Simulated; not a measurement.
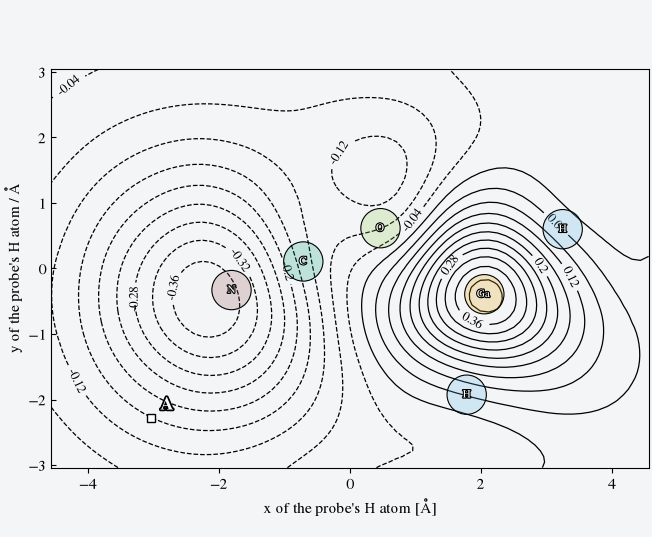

CH₂GaNO (SMILES N#C[O][GaH2]) with the probe HF. 
- The probe is moved over a plane parallel to the molecule's main plane, 2.10 Å above it.
- The first coordinate is: x of the probe's H atom; the second: y of the probe's H atom.
- Nothing is relaxed (molecule and probe rigid, the probe upright with H nearest the plane).
- Grid: 13 × 9 points.
- All energies are given in eV relative to molecule and probe far apart, each relaxed in its own basis (no counterpoise correction).
- Computed with RKS PBE-D4/def2-SVPD.

The picture shows contour lines labelled in eV (none above 0.4), labelled circles for the molecule's atoms, projected on the plane, the point A. Between grid points the surface is interpolated.

### Is A at rest? If not, where is it pushed?

A, at x of the probe's H atom = −3.04 Å, y of the probe's H atom = −2.28 Å, is not a stationary point. The computed force is 0.11 eV/Å in the plane, pointing up and right in the picture (components 0.05 and 0.10 eV/Å).

Timing: the run behind this (8 atoms in its input) took 11 min (wall time) on one thread of Arm Neoverse V2. Launch command: `dft run input.yaml --threads 1 --pin off --max-ram 2560MiB --backend cpu --events-out ev --progress --plain --runs-dir out`. The host was shared, and the program was a development build.
